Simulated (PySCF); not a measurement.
## C$_{3}$H$_{6}$F$_{2}$O: spin–spin coupling calculation

The run: spin–spin coupling calculation of C$_{3}$H$_{6}$F$_{2}$O, SMILES COC(C)(F)F. Method and program: X3LYP/Sadlej pVTZ indirect spin-spin coupling, non-relativistic, IEF-PCM chloroform (PySCF 2.14.0).

The geometry comes from this level: GFN2-xTB. It belongs to a series of runs on one base structure; here: solvent chloroform; X3LYP/Sadlej pVTZ. Figures and captions count atoms from 1; the log counts them from 0 in places.

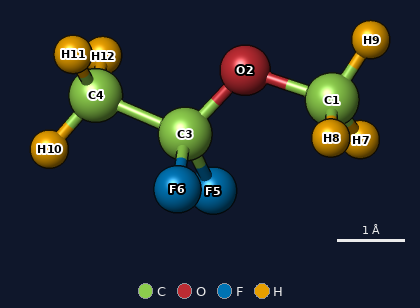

Figure 1. The structure (ball-and-stick view, seen at a tilt; atoms are numbered from 1 in the order of the input). Bond lengths as drawn: C–C 1.51 Å, C–F 1.38 Å, C–H 1.09 Å and C–O 1.34 to 1.43 Å.

**Results in brief**

```tsv
quantity	value
outcome	converged
total energy	−392.825954 hartree
HOMO	−8.71 eV
LUMO	−0.07 eV
dipole moment	1.38 D
hardware	1 CPU thread, shared host
wall time	38 s
peak memory	0.87 GiB
```

**Remarks**

Settings noted for this run: solvent chloroform; X3LYP/Sadlej pVTZ.

**The input**
```
{"job": {"kind": "j", "xc": "X3LYP", "basis": "Sadlej pVTZ", "solvent": "chloroform"}, "charge": 0, "multiplicity": 1}
C     -1.821489     0.069688     0.610701
O     -0.487874     0.561804     0.463512
C      0.382704    -0.267999    -0.130440
C      1.759326     0.354166    -0.233616
F      0.456452    -1.469310     0.535291
F     -0.060625    -0.642012    -1.377443
H     -1.831563    -0.833817     1.223700
H     -2.262863    -0.140669    -0.365576
H     -2.368363     0.866485     1.106338
H      2.430591    -0.348405    -0.719398
H      1.688605     1.267060    -0.816536
H      2.116297     0.582322     0.765699
```

The first line tells a small driver script what to run in PySCF; the rest is the geometry in Å.

Command:
```bash
OMP_NUM_THREADS=1 python <driver script> task.json out
```

**The program's output**
```
coarse grid: 10240 points
cycle   1  E = -392.6726035852  dE =  7.567e-01  |g| = 8.911e-01  |ddm| = 1.116e+01
cycle   2  E = -392.5237736397  dE =  1.488e-01  |g| = 1.323e+00  |ddm| = 2.925e+00
cycle   3  E = -392.8135521055  dE = -2.898e-01  |g| = 6.746e-02  |ddm| = 1.753e+00
cycle   4  E = -392.8143421312  dE = -7.900e-04  |g| = 3.333e-02  |ddm| = 3.177e-01
cycle   5  E = -392.8145940856  dE = -2.520e-04  |g| = 5.358e-03  |ddm| = 1.025e-01
cycle   6  E = -392.8145987162  dE = -4.631e-06  |g| = 2.467e-03  |ddm| = 1.272e-02
final grid: 100272 points
cycle   7  E = -392.8259451521  dE = -2.659e-05  |g| = 6.735e-03  |ddm| = 2.849e-01
cycle   8  E = -392.8259379137  dE =  7.238e-06  |g| = 9.262e-03  |ddm| = 4.631e-02
cycle   9  E = -392.8259538915  dE = -1.598e-05  |g| = 8.018e-04  |ddm| = 1.758e-02
cycle  10  E = -392.8259540110  dE = -1.195e-07  |g| = 2.103e-04  |ddm| = 1.961e-03
cycle  11  E = -392.8259540188  dE = -7.752e-09  |g| = 8.103e-05  |ddm| = 4.854e-04
cycle  12  E = -392.8259540198  dE = -1.008e-09  |g| = 1.741e-05  |ddm| = 1.461e-04
cycle  13  E = -392.8259540198  dE = -5.332e-11  |g| = 3.385e-06  |ddm| = 3.671e-05
```

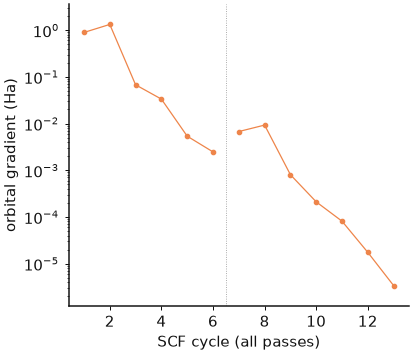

Figure 2. Convergence of the self-consistent field: orbital gradient against the SCF cycle. The dotted line marks the change from a coarse to the final integration grid. The first 6 cycles use a coarse grid, the final grid takes over at cycle 7, and the field converges after 13 cycles in all.

```
converged SCF energy = -392.8259540198

Indirect spin-spin couplings (Hz)
  i      j    bonds     total        FC       PSO       DSO        SD
  0 C    1 O    1     23.501    25.259    -1.618    -0.139         -
  0 C    2 C    2     -2.554    -2.435    -0.130     0.010         -
  0 C    3 C    3      1.703     1.740     0.070    -0.107         -
  0 C    4 F    3      8.847     9.392    -0.638     0.027     0.066
  0 C    5 F    3      8.827     9.361    -0.628     0.027     0.067
  0 C    6 H    1    138.542   137.834    -0.165     0.873         -
  0 C    7 H    1    138.565   137.857    -0.164     0.873         -
  0 C    8 H    1    143.209   142.526    -0.103     0.785         -
  0 C    9 H    4      1.875     2.010     0.310    -0.445         -
  0 C   10 H    4     -0.177    -0.075     0.235    -0.337         -
  0 C   11 H    4     -0.178    -0.076     0.235    -0.337         -
  1 O    2 C    1     34.370    29.793     4.801    -0.223         -
  1 O    3 C    2    -13.690   -13.928     0.254    -0.016         -
  1 O    4 F    2      5.124     2.855     5.616     0.016    -3.363
  1 O    5 F    2      5.132     2.847     5.629     0.016    -3.360
  1 O    6 H    2     -1.733    -1.251    -0.541     0.058         -
  1 O    7 H    2     -1.749    -1.267    -0.540     0.058         -
  1 O    8 H    2    -12.927   -12.209    -0.717    -0.001         -
  1 O    9 H    3     -9.408    -9.594    -0.080     0.266         -
  1 O   10 H    3     -0.882    -0.821     0.003    -0.064         -
  1 O   11 H    3     -0.878    -0.816     0.003    -0.064         -
  2 C    3 C    1     60.790    61.925    -1.490     0.355         -
  2 C    4 F    1   -332.688  -325.900   -17.970     1.397     9.785
  2 C    5 F    1   -332.622  -325.831   -17.970     1.397     9.781
  2 C    6 H    3      1.447     1.556    -0.176     0.068         -
  2 C    7 H    3      1.410     1.519    -0.174     0.065         -
  2 C    8 H    3      8.791     8.915     0.378    -0.501         -
  2 C    9 H    2     -7.364    -7.334    -0.275     0.245         -
  2 C   10 H    2     -5.048    -5.068    -0.239     0.259         -
  2 C   11 H    2     -5.057    -5.077    -0.239     0.259         -
  3 C    4 F    2     31.759    35.312    -3.841     0.001     0.288
  3 C    5 F    2     31.761    35.313    -3.840     0.001     0.288
  3 C    6 H    4     -0.323    -0.212     0.252    -0.363         -
  3 C    7 H    4     -0.323    -0.212     0.251    -0.362         -
  3 C    8 H    4     -0.332    -0.245     0.266    -0.354         -
  3 C    9 H    1    127.011   125.534     0.635     0.841         -
  3 C   10 H    1    124.956   123.477     0.643     0.836         -
  3 C   11 H    1    124.955   123.475     0.643     0.836         -
  4 F    5 F    2     75.496    68.637   -37.481    -0.018    44.359
  4 F    6 H    4      0.328     0.768    -1.549     1.384    -0.275
  4 F    7 H    4      0.708     0.967     0.654    -0.564    -0.350
  4 F    8 H    4     -0.242     0.894     0.559    -1.482    -0.213
  4 F    9 H    3      2.573     3.609    -0.668     0.122    -0.490
  4 F   10 H    3     29.329    31.298     0.154    -2.073    -0.050
  4 F   11 H    3     -0.741    -0.195    -0.130    -0.033    -0.383
  5 F    6 H    4      0.718     0.973     0.646    -0.553    -0.349
  5 F    7 H    4      0.314     0.754    -1.543     1.377    -0.273
  5 F    8 H    4     -0.273     0.860     0.566    -1.486    -0.213
  5 F    9 H    3      2.587     3.623    -0.669     0.123    -0.490
  5 F   10 H    3     -0.704    -0.160    -0.128    -0.034    -0.382
  5 F   11 H    3     29.348    31.318     0.154    -2.073    -0.051
  6 H    7 H    2     -8.792    -8.285     1.629    -2.136         -
  6 H    8 H    2    -10.747   -10.114     1.819    -2.451         -
  6 H    9 H    5     -0.509    -0.146     1.070    -1.432         -
  6 H   10 H    5     -0.232     0.166     1.181    -1.579         -
  7 H    8 H    2    -10.743   -10.111     1.819    -2.451         -
  7 H    9 H    5     -0.510    -0.147     1.070    -1.432         -
  7 H   11 H    5     -0.231     0.167     1.180    -1.578         -
  8 H    9 H    5     -0.357     0.055     1.197    -1.609         -
  8 H   10 H    5     -0.213     0.018     0.726    -0.957         -
  8 H   11 H    5     -0.213     0.017     0.725    -0.955         -
  9 H   10 H    2    -12.007   -11.521     1.885    -2.371         -
  9 H   11 H    2    -11.994   -11.508     1.886    -2.373         -
 10 H   11 H    2    -12.602   -12.128     1.888    -2.363         -
```

Hardware used: one thread of Intel Xeon Platinum 8375C. The machine was shared with other jobs.
